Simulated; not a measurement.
# Nudged elastic band of C₃H₅ClSi (part 2 of 2)

The same run, continued: C₃H₅ClSi, SMILES C=C=C([SiH3])Cl; RKS PBE0-D4/def2-SVP. It belongs to a series of runs on one base structure; here: band between the two ends.

Geometry of the input (Å):
```
C  -0.9122  1.9924  -0.4858
C  -0.3834  0.8006  -0.5814
C  0.1507  -0.3947  -0.6245
Si 0.6665  -1.3744  0.8943
Cl 0.4384  -1.1974  -2.1589
H  -0.2866  2.8918  -0.4873
H  -1.9965  2.1274  -0.4070
H  -0.0720  -2.6708  0.9161
H  0.3470  -0.5746  2.1117
H  2.1312  -1.6515  0.8257
```

Log, continued:
```
NEB iter  35: max|band force component| = 6.682e-2 eV/Å  barrier→ = 0.0759 eV  barrier← = 0.0759 eV  CI = image 2  Δτ_max = 0.0087 Å  (161 SCF iters)
the calculation of the forces begins
reference -23570.64660198 eV, -866.2052858648 hartree; 27, 27 occupied and 76, 76 virtual orbitals, 1120 factors
1120 factors; integrals over basis functions are off by at most 3.0e-4 eV
mean field -23570.60860720 eV, -866.2038895824 hartree, gradient 2.4e-5 eV, S^2 0.000000; 1 other end points of the search recorded, 0 dependent functions left out
the calculation of the forces begins
reference -23570.60863512 eV, -866.2038906084 hartree; 27, 27 occupied and 76, 76 virtual orbitals, 1120 factors
NEB iter  36: max|band force component| = 2.453e-2 eV/Å  barrier→ = 0.0759 eV  barrier← = 0.0759 eV  CI = image 2  Δτ_max = 0.0000 Å  (339 SCF iters)
```

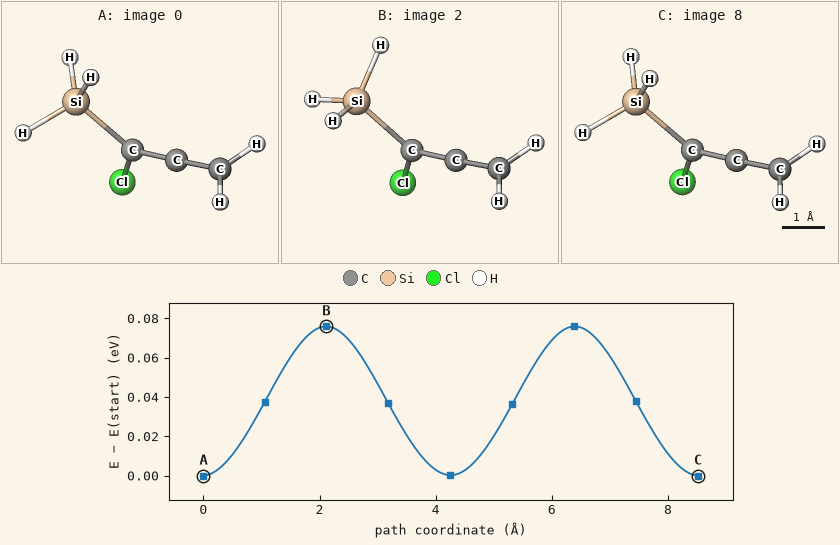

Images of the last band (counted from 0; ball-and-stick, seen at a tilt) above the energy along the path; the line is a cubic interpolation that uses the forces. The highest image is number 2, 0.076 eV above the start and 0.076 eV above the end (the climbing image); start and end have the same energy. The path is 8.51 Å long. The band converged in 36 iterations.

```
Total energy: -23570.81537539 eV, -866.2114881731 hartree
Atom 0 at    -0.805508     2.014783    -0.473046 Å, force    -0.000175    -0.000152    -0.000418 eV/Å
Atom 1 at    -0.393119     0.779632    -0.594875 Å, force     0.000349     0.000501     0.001501 eV/Å
Atom 2 at     0.034190    -0.457413    -0.648965 Å, force     0.000052    -0.001171    -0.003031 eV/Å
Atom 3 at     0.671634    -1.362056     0.882249 Å, force     0.000367     0.000130     0.000438 eV/Å
Atom 4 at     0.031095    -1.334119    -2.167133 Å, force    -0.000393     0.000917     0.001834 eV/Å
Atom 5 at    -0.118148     2.857982    -0.603925 Å, force    -0.000066     0.000061     0.000180 eV/Å
Atom 6 at    -1.852469     2.243595    -0.244807 Å, force    -0.000062     0.000031    -0.000454 eV/Å
Atom 7 at     1.078701    -2.739658     0.487858 Å, force    -0.000031    -0.000232    -0.000026 eV/Å
Atom 8 at    -0.404615    -1.425256     1.915036 Å, force     0.000030    -0.000068    -0.000120 eV/Å
Atom 9 at     1.841338    -0.628691     1.450510 Å, force    -0.000072    -0.000018     0.000096 eV/Å
Dipole moment:    -0.046212     0.261613     0.224845 e Å
this run last wrote the band of iteration 36 to [file]
```

The last band as extended XYZ (Å, eV, eV/Å):
```
10
Properties=species:S:1:pos:R:3:forces:R:3 image=0 energy=-23570.89127
C    -0.9122    1.9924   -0.4858   -0.0007  -0.0002   0.0001
C    -0.3834    0.8006   -0.5814    0.0007   0.0013   0.0002
C     0.1507   -0.3947   -0.6245   -0.0004  -0.0006   0.0002
Si    0.6665   -1.3744    0.8943   -0.0007  -0.0002  -0.0006
Cl    0.4384   -1.1974   -2.1589    0.0016   0.0007   0.0007
H    -0.2866    2.8918   -0.4873   -0.0007   0.0002  -0.0012
H    -1.9965    2.1274   -0.4070    0.0001  -0.0003   0.0006
H    -0.0720   -2.6708    0.9161   -0.0008   0.0001   0.0005
H     0.3470   -0.5746    2.1117    0.0009   0.0001   0.0001
H     2.1312   -1.6515    0.8257    0.0001  -0.0011  -0.0006
10
Properties=species:S:1:pos:R:3:forces:R:3 image=1 energy=-23570.85371
C    -0.8331    2.0138   -0.4817   -0.0145   0.0008   0.0023
C    -0.4072    0.7820   -0.5860   -0.0067  -0.0042   0.0080
C     0.0407   -0.4481   -0.6314    0.0088   0.0036  -0.0103
Si    0.6616   -1.3706    0.8894    0.0018  -0.0027   0.0057
Cl    0.1714   -1.2958   -2.1618    0.0220   0.0080  -0.0001
H    -0.1399    2.8589   -0.5591   -0.0033  -0.0012   0.0075
H    -1.8930    2.2395   -0.3207   -0.0062  -0.0034  -0.0085
H     0.4469   -2.8319    0.6897   -0.0250   0.0036   0.0093
H    -0.0843   -0.8918    2.0893    0.0172   0.0197  -0.0002
H     2.1200   -1.1074    1.0752    0.0059  -0.0241  -0.0137
10
Properties=species:S:1:pos:R:3:forces:R:3 image=2 energy=-23570.81535
C    -0.8055    2.0148   -0.4730   -0.0002  -0.0002  -0.0004
C    -0.3931    0.7796   -0.5949    0.0003   0.0005   0.0015
C     0.0342   -0.4574   -0.6490    0.0001  -0.0012  -0.0030
Si    0.6716   -1.3621    0.8822    0.0004   0.0001   0.0004
Cl    0.0311   -1.3341   -2.1671   -0.0004   0.0009   0.0018
H    -0.1181    2.8580   -0.6039   -0.0001   0.0001   0.0002
H    -1.8525    2.2436   -0.2448   -0.0001   0.0000  -0.0005
H     1.0787   -2.7397    0.4879    0.0000  -0.0002   0.0000
H    -0.4046   -1.4253    1.9150    0.0000  -0.0001  -0.0001
H     1.8413   -0.6287    1.4505   -0.0001   0.0000   0.0001
10
Properties=species:S:1:pos:R:3:forces:R:3 image=3 energy=-23570.85434
C    -0.7957    2.0293   -0.4849    0.0061   0.0022  -0.0016
C    -0.3791    0.7941   -0.5885    0.0006   0.0016   0.0002
C     0.0352   -0.4478   -0.6303   -0.0044  -0.0023   0.0014
Si    0.6907   -1.3631    0.8803    0.0002  -0.0003  -0.0002
Cl   -0.0803   -1.3793   -2.1123   -0.0208  -0.0079   0.0057
H    -0.1288    2.8763   -0.6785    0.0078   0.0008  -0.0098
H    -1.8321    2.2513   -0.2066    0.0080   0.0072   0.0058
H     1.6698   -2.3940    0.4340    0.0233   0.0151  -0.0017
H    -0.4396   -2.0323    1.5906    0.0009  -0.0261  -0.0114
H     1.3430   -0.3858    1.7990   -0.0216   0.0097   0.0116
10
Properties=species:S:1:pos:R:3:forces:R:3 image=4 energy=-23570.89103
C    -0.7405    2.0571   -0.5106   -0.0062  -0.0207  -0.0245
C    -0.4167    0.7916   -0.5665    0.0224   0.0093  -0.0240
C    -0.0641   -0.4698   -0.5821   -0.0163  -0.0059   0.0206
Si    0.6918   -1.3695    0.8849    0.0031   0.0020   0.0013
Cl   -0.2882   -1.4495   -2.0214    0.0010   0.0029   0.0050
H    -0.0223    2.8350   -0.7922   -0.0023   0.0114   0.0139
H    -1.7407    2.3751   -0.1974    0.0002   0.0043   0.0128
H     2.0300   -1.9039    0.4974   -0.0002   0.0002  -0.0013
H    -0.1916   -2.5079    1.2725   -0.0015  -0.0029  -0.0020
H     0.8253   -0.4094    2.0183   -0.0002  -0.0006  -0.0018
10
Properties=species:S:1:pos:R:3:forces:R:3 image=5 energy=-23570.85501
C    -0.7959    2.0212   -0.5221   -0.0098   0.0116  -0.0142
C    -0.4284    0.7681   -0.5835   -0.0094  -0.0132  -0.0179
C    -0.0344   -0.4811   -0.5996    0.0045   0.0100   0.0110
Si    0.6895   -1.3499    0.9066   -0.0023   0.0074   0.0093
Cl   -0.0822   -1.4133   -2.0846    0.0264   0.0038  -0.0125
H    -0.0802    2.8279   -0.7165   -0.0018   0.0018   0.0148
H    -1.8283    2.3038   -0.2903   -0.0093  -0.0061   0.0102
H     2.1703   -1.1579    0.9333    0.0026  -0.0250  -0.0110
H     0.3829   -2.8050    0.8187   -0.0231  -0.0124   0.0093
H     0.0898   -0.7650    2.1408    0.0222   0.0222   0.0010
10
Properties=species:S:1:pos:R:3:forces:R:3 image=6 energy=-23570.81535
C    -0.9495    1.9385   -0.5211   -0.0004   0.0003  -0.0007
C    -0.3731    0.7688   -0.6215   -0.0003  -0.0001   0.0008
C     0.2059   -0.4057   -0.6531    0.0009  -0.0008  -0.0016
Si    0.6636   -1.3369    0.9257    0.0002   0.0005   0.0005
Cl    0.5860   -1.1692   -2.1848    0.0000   0.0007   0.0011
H    -0.3587    2.8604   -0.4804   -0.0001  -0.0002   0.0005
H    -2.0405    2.0323   -0.4834    0.0000  -0.0002  -0.0003
H     1.6206   -0.5226    1.7320    0.0006  -0.0003  -0.0003
H     1.2923   -2.6341    0.5498   -0.0006  -0.0004  -0.0003
H    -0.5636   -1.5826    1.7397   -0.0002   0.0005   0.0002
10
Properties=species:S:1:pos:R:3:forces:R:3 image=7 energy=-23570.85344
C    -1.1092    1.8576   -0.5487    0.0045   0.0042   0.0024
C    -0.3223    0.8143   -0.5952    0.0006   0.0012   0.0002
C     0.4386   -0.2519   -0.5901   -0.0039  -0.0030  -0.0011
Si    0.6417   -1.3610    0.9193    0.0000  -0.0003   0.0000
Cl    1.2635   -0.7680   -2.0498   -0.0175  -0.0136  -0.0063
H    -0.7282    2.8508   -0.2879    0.0106   0.0047  -0.0047
H    -2.1770    1.7668   -0.7779    0.0022   0.0069   0.0097
H     0.5079   -0.5355    2.1542   -0.0264   0.0016   0.0010
H     1.9830   -2.0081    0.8667    0.0158   0.0196   0.0116
H    -0.4149   -2.4161    0.9123    0.0139  -0.0212  -0.0129
10
Properties=species:S:1:pos:R:3:forces:R:3 image=8 energy=-23570.89128
C    -1.1849    1.8272   -0.5443    0.0009  -0.0001   0.0001
C    -0.3493    0.8221   -0.5732   -0.0005  -0.0006   0.0014
C     0.4718   -0.1982   -0.5546   -0.0041   0.0029   0.0022
Si    0.6462   -1.3876    0.8901    0.0003   0.0003  -0.0014
Cl    1.5064   -0.5456   -1.9292    0.0036  -0.0019  -0.0055
H    -0.8780    2.8093   -0.1683   -0.0004  -0.0001  -0.0003
H    -2.2151    1.7184   -0.9009    0.0004   0.0006   0.0007
H    -0.2780   -0.9590    1.9792   -0.0008  -0.0004   0.0000
H     2.0587   -1.3708    1.3708    0.0000   0.0002   0.0018
H     0.3053   -2.7668    0.4334    0.0007  -0.0009   0.0010
```

Key numbers:

```tsv
quantity	value
outcome	converged
highest image above the start	0.076 eV
highest image above the end	0.076 eV
wall time	3.8 min (CPU time 7.2 min)
peak memory	0.27 GiB
```

Whether the highest image is a saddle point, and of what order, was not checked.

Hardware: 2 threads of AMD EPYC 9R45 (Zen 5). The host was shared, and the program was a development build.
